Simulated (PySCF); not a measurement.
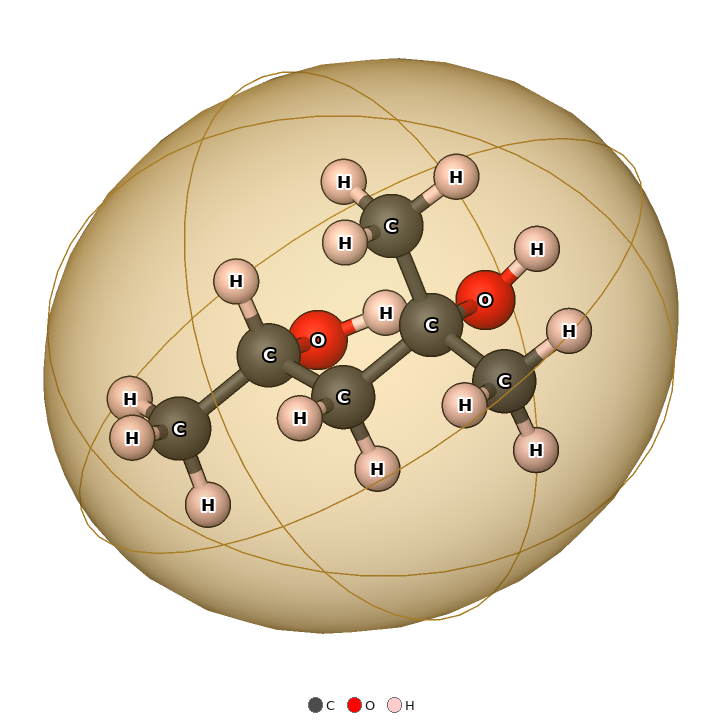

The ellipsoid shows the static dipole polarisability: its half-axes are proportional to the principal values. The geometry was computed by an optimisation with PBE0-D3(BJ)/def2-SVP. No frequency run is at hand to confirm it as a minimum. Level of theory: PBE0/6-31+G* (PySCF 2.14.0).

Question: Give the principal values, the mean and the anisotropy.

Answer: Principal values 75.1, 76.1, 90.3 bohr³; mean 80.5 bohr³ (11.93 Å³); anisotropy 14.8 bohr³, so the longest axis is 1.20 times the shortest.

Time and hardware: the TDDFT PBE0/6-31+G* run behind this (22 atoms in its input) took 29 s on one thread (processor not recorded).
